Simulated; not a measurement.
C$_{2}$H$_{4}$GeS (SMILES C#[C][GeH2][SH])

```xyz
8

C    -2.3728    0.6201   -0.0700
C    -1.2497    0.1929    0.0233
Ge    0.5152   -0.4775    0.1695
S     1.9426    1.0231   -0.6317
H    -3.3589    0.9953   -0.1519
H     0.8403   -0.7560    1.6592
H     0.6375   -1.7920   -0.6425
H     3.0458    0.1942   -0.3559
```

The fields and orbitals are those of the mean-field reference, not of the correlated method.

Method: MP2, Gaussian basis.

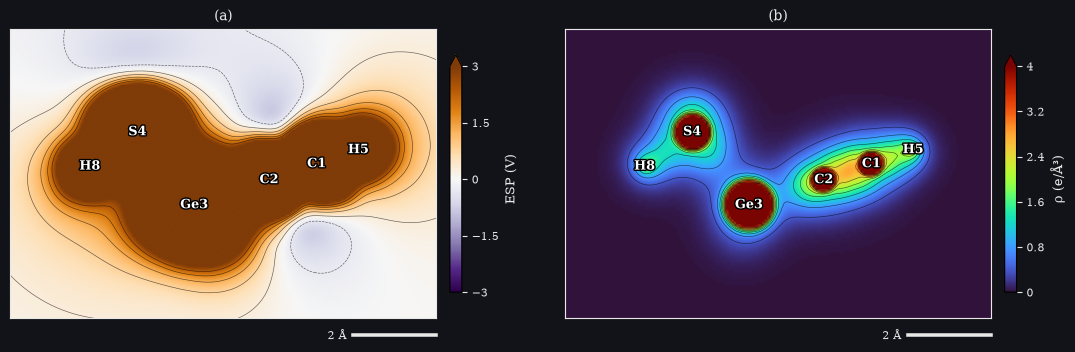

Figure 1. (a) molecular electrostatic potential; (b) electron density on the plane of atoms C2, Ge3 and S4.

**What do the fields say about this system?**

- The plane passes through C, Ge, S and H nuclei.
- C–C (1.21 Å): ρ is about 2.8 e/Å³ halfway.
- C–Ge (1.89 Å): the density is about 0.92 e/Å³ at the midpoint.
- Ge–S (2.22 Å): ρ at the midpoint is about 0.73 e/Å³.
- C–H (1.06 Å): ρ is about 2.1 e/Å³ halfway.
- S–H (1.41 Å): ρ at the midpoint is about 1.3 e/Å³.
- In this plane, outside the dense part of the molecule, the potential is most negative (−0.8 V) near C1.

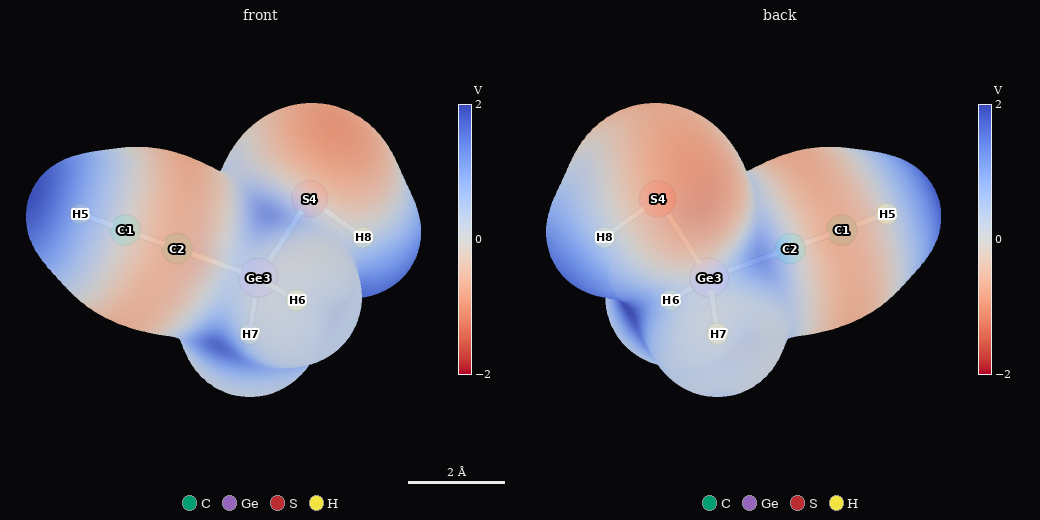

Figure 2. The molecular electrostatic potential painted on the density surface at 0.002 e/bohr³, seen from the front and from behind; red is negative and blue positive.

**Describe the electrostatic potential map.**

The most negative region (about −1.0 V) lies over S4, the most positive (about +1.9 V) over Ge3 and H5.

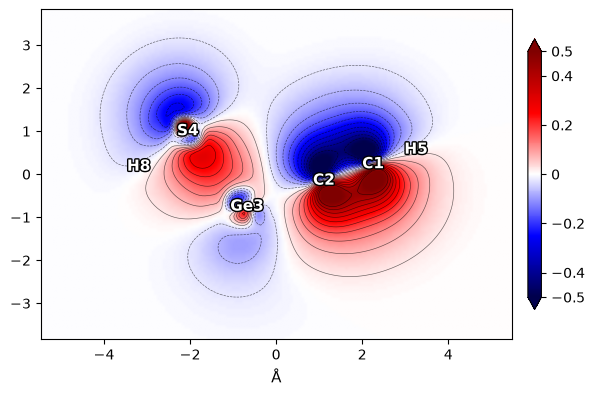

Figure 3. The HOMO−1 on the plane of atoms C2, Ge3 and S4 (values in Å⁻³ᐟ²; the overall sign is arbitrary).

**Where does this orbital lie, and at what energy?**

Its weight (Hirshfeld) is mainly on C1 (about 35 %), C2 (about 35 %), S4 (about 15 %) and Ge3 (about 10 %); π-bonding across C1–C2. Its energy is −11.06 eV.

Timing: the run behind this (8 atoms in its input) took 2.5 s (wall time) on one thread of Intel Xeon Platinum 8259CL (Skylake/Cascade Lake). The host was shared, and the program was a development build.
